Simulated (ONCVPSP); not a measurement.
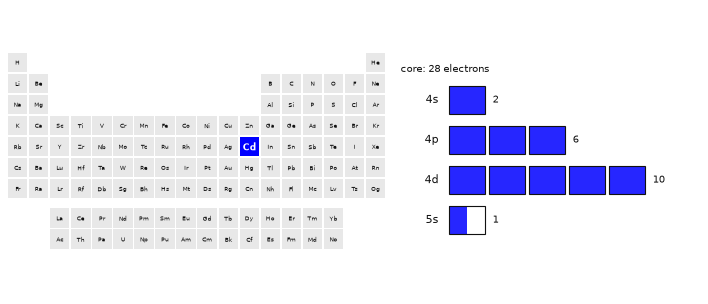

Left, the place of cadmium in the periodic table; right, the valence shells of the reference configuration: a box for each of the 2l + 1 orbitals, shaded by the share of the shell that is filled, with the electron count at the right. The shells are those of the unaltered input.

**Pseudopotential generation for Cd**

- system: cadmium (Cd, Z = 48), core [Ar] 3d10, reference valence 4s2 4p6 4d10 5s1 (an ion of charge +1), valence charge 20. (This line and the method describe the unaltered input from which the odd one was made.)
- method: ONCV potential, PBE, scalar-relativistic, made with ONCVPSP 4.0.1

**The input**
```
# ATOM AND REFERENCE CONFIGURATION
# atsym  z   nc   nv     iexc    psfile
  Cd 48.00    6    4        4      upf
#
#   n    l    f
    1    0    2.00
    2    0    2.00
    2    1    6.00
    3    0    2.00
    3    1    6.00
    3    2   10.00
    4    0    2.00
    4    1    6.00
    4    2   10.00
    5    0    1.00
#
# PSEUDOPOTENTIAL AND OPTIMIZATION
# lmax
    2
#
#   l,   rc,      ep,       ncon, nbas, qcut
    0    1.50    0.00    3    7    7.60
    1    1.05    0.00    4    8    7.00
    2    1.90    0.00    3    8    6.90
#
# LOCAL POTENTIAL
# lloc, lpopt,  rc(5),   dvloc0
    0    5    0.90    6.00
#
# VANDERBILT-KLEINMAN-BYLANDER PROJECTORs
# l, nproj, debl
    0    2    2.50
    1    2    2.50
    2    3    0.70
#
# MODEL CORE CHARGE
# icmod, fcfact, rcfact
    0    0.00    0.00
#
# LOG DERIVATIVE ANALYSIS
# epsh1, epsh2, depsh
   -6.00    5.00    0.04
#
# OUTPUT GRID
# rlmax, drl
    6.00    0.01
#
# TEST CONFIGURATIONS
# ncnf
    4
# nvcnf
#   n    l    f
    4
    4    0    2.00
    4    1    6.00
    4    2   10.00
    5    0    2.00
#
    4
    4    0    2.00
    4    1    6.00
    4    2   10.00
    5    0    0.00
#
    4
    4    0    2.00
    4    1    6.00
    4    2    9.00
    5    0    0.00
#
    4
    4    0    2.00
    4    1    6.00
    4    2   10.00
    5    0    1.50
#
```

Hardware: 1 CPU thread, shared host.

Launched with:
```bash
oncvpsp.x < Cd.dat > Cd.out
```

**Log (extracts)**
```
ONCVPSP  (Optimized Norm-Conservinng Vanderbilt PSeudopotential)
scalar-relativistic version 4.0.1

ONCVPSP  (Optimized Norm-Conservinng Vanderbilt PSeudopotential)
scalar-relativistic version 4.0.1 03/01/2019

While it is not required under the terms of the GNU GPL, it is
suggested that you cite D. R. Hamann, Phys. Rev. B 88, 085117 (2013)
in any publication utilizing these pseudopotentials.

test_data: rc < rc(lloc) for l = 1.  Not allowed.
ERROR: test_data found   1 ERROR; stopping
```

**What the run reported**

| quantity | value |
| --- | --- |
| outcome | refused by the program |

**Diagnosis**

The input is odd on purpose: lloc set to 0. The generator stopped with the message “test_data: rc < rc(lloc) for l = 1. Not allowed.”. In words: the input breaks a rule of the program: no channel may have a smaller radius than the local channel.

The ONCVPSP run behind this lasted 0.01 s of wall time on one thread (processor not recorded).
